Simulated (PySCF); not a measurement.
## Run report: C₄H₉FGe, NMR shielding calculation

System: C₄H₉FGe.
Method: GIAO PBE0/pcSseg-1 NMR shielding, non-relativistic, gas phase (PySCF 2.14.0).

The geometry comes from this level: GFN2-xTB. It belongs to a series of runs on one base structure; here: PBE0/pcSseg-1; guess huckel. Figures and captions count atoms from 1; the log counts them from 0 in places.

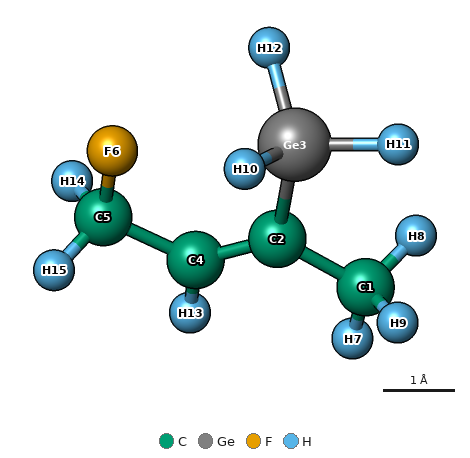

The structure (ball-and-stick view, seen at a tilt; atoms are numbered from 1 in the order of the input). Sticks mark near contacts. Bond lengths as drawn: C–C 1.33 to 1.50 Å, C–F 1.38 Å, C–Ge 1.97 Å, C–H 1.09 to 1.10 Å and Ge–H 1.49 to 1.50 Å.

**Input file**
```
{"job": {"kind": "nmr", "xc": "PBE0", "basis": "pcSseg-1", "pop": false, "scf": {"guess": "huckel"}}, "charge": 0, "multiplicity": 1}
C     -1.819087     0.807599     0.147764
C     -0.442259     0.229333     0.042704
Ge    -0.381613    -1.647206    -0.552768
C      0.624084     0.958129     0.338905
C      2.040853     0.492844     0.279503
F      2.125194    -0.822345    -0.129054
H     -1.799777     1.844125     0.480196
H     -2.317559     0.754693    -0.820100
H     -2.411606     0.220730     0.849759
H      0.183819    -2.569565     0.472251
H     -1.813819    -2.050700    -0.773792
H      0.331678    -1.828876    -1.848222
H      0.534376     1.989858     0.662819
H      2.623906     1.083064    -0.437918
H      2.517397     0.546308     1.266040
```

The first line tells a small driver script what to run in PySCF; the rest is the geometry in Å.

Hardware: 1 CPU thread, shared host.

Command:
```bash
OMP_NUM_THREADS=1 python <driver script> task.json out
```

**Log**
```
final grid: 117824 points
cycle   1  E = -2328.0440881252  dE =  3.236e+00  |g| = 4.908e+00  |ddm| = 5.147e+00
cycle   2  E = -2308.3704101481  dE =  1.967e+01  |g| = 8.260e+00  |ddm| = 4.224e+01
cycle   3  E = -2333.0424247951  dE = -2.467e+01  |g| = 2.014e+00  |ddm| = 4.225e+01
cycle   4  E = -2332.9474330729  dE =  9.499e-02  |g| = 1.758e+00  |ddm| = 3.588e+00
cycle   5  E = -2333.8215319506  dE = -8.741e-01  |g| = 3.099e-01  |ddm| = 2.489e+00
cycle   6  E = -2333.8285815862  dE = -7.050e-03  |g| = 2.750e-01  |ddm| = 5.172e-01
cycle   7  E = -2333.8475698016  dE = -1.899e-02  |g| = 4.082e-02  |ddm| = 2.522e-01
cycle   8  E = -2333.8479221879  dE = -3.524e-04  |g| = 8.304e-03  |ddm| = 4.231e-02
cycle   9  E = -2333.8479302785  dE = -8.091e-06  |g| = 2.597e-03  |ddm| = 6.771e-03
cycle  10  E = -2333.8479310116  dE = -7.331e-07  |g| = 5.586e-04  |ddm| = 1.789e-03
cycle  11  E = -2333.8479310641  dE = -5.246e-08  |g| = 1.097e-04  |ddm| = 6.446e-04
cycle  12  E = -2333.8479310663  dE = -2.243e-09  |g| = 3.280e-05  |ddm| = 1.299e-04
cycle  13  E = -2333.8479310665  dE = -2.342e-10  |g| = 8.667e-06  |ddm| = 3.832e-05
converged SCF energy = -2333.8479310665

GIAO shielding tensors (ppm)
atom      isotropic    diamagn.    paramagn.     s11        s22        s33       span
  0 C      155.753     246.007     -90.254    138.214    145.864    183.181     44.968
  1 C       48.502     262.512    -214.010    -56.385     25.979    175.912    232.297
  2 Ge    1561.406    2754.771   -1193.365   1448.519   1559.743   1675.956    227.436
  3 C       47.231     258.420    -211.189    -62.529     80.128    124.094    186.623
  4 C       97.851     241.013    -143.162     66.231     78.499    148.824     82.593
  5 F      424.586     477.778     -53.192    378.977    435.589    459.193     80.217
  6 H       29.672      30.137      -0.465     25.653     28.110     35.254      9.602
  7 H       29.508      29.363       0.145     25.242     28.384     34.897      9.656
  8 H       29.508      29.368       0.140     25.244     28.382     34.898      9.653
  9 H       27.652      29.392      -1.740     20.751     23.582     38.624     17.873
 10 H       28.249      29.600      -1.351     21.323     24.019     39.406     18.083
 11 H       27.660      29.400      -1.740     20.749     23.591     38.639     17.890
 12 H       25.554      33.264      -7.710     23.986     24.416     28.259      4.273
 13 H       26.336      27.753      -1.417     22.134     25.622     31.251      9.118
 14 H       26.339      27.760      -1.422     22.127     25.629     31.259      9.132
```

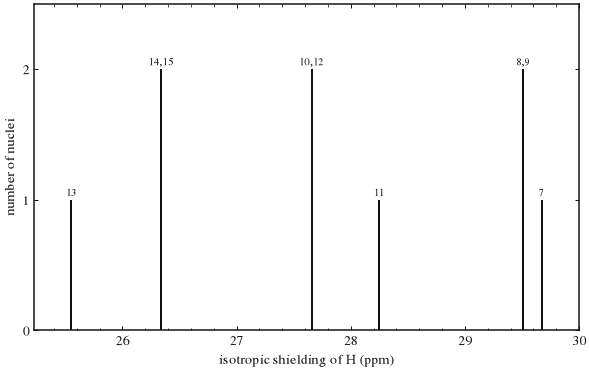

Isotropic shieldings of the hydrogen nuclei in this fixed geometry, labelled by atom number; shielding grows to the right, so chemical shift grows to the left. The least shielded is H13 (25.6 ppm), the most shielded H7 (29.7 ppm).

**Key numbers**

| quantity | value |
| --- | --- |
| outcome | converged |
| total energy | −2333.847931 hartree |
| HOMO | −7.30 eV |
| LUMO | 0.03 eV |
| dipole moment | 2.26 D |
| isotropic shielding, C | 47.2 to 155.8 ppm |
| isotropic shielding, Ge | 1561.4 ppm |
| isotropic shielding, F | 424.6 ppm |
| isotropic shielding, H | 25.6 to 29.7 ppm |
| wall time | 23 s |
| peak memory | 0.88 GiB |

**Remarks**

Settings chosen away from the usual ones: PBE0/pcSseg-1; guess huckel. Spin–orbit coupling is left out, which matters for the heavy atoms.

Hardware: one thread of Arm Neoverse V1. The machine was shared with other jobs.
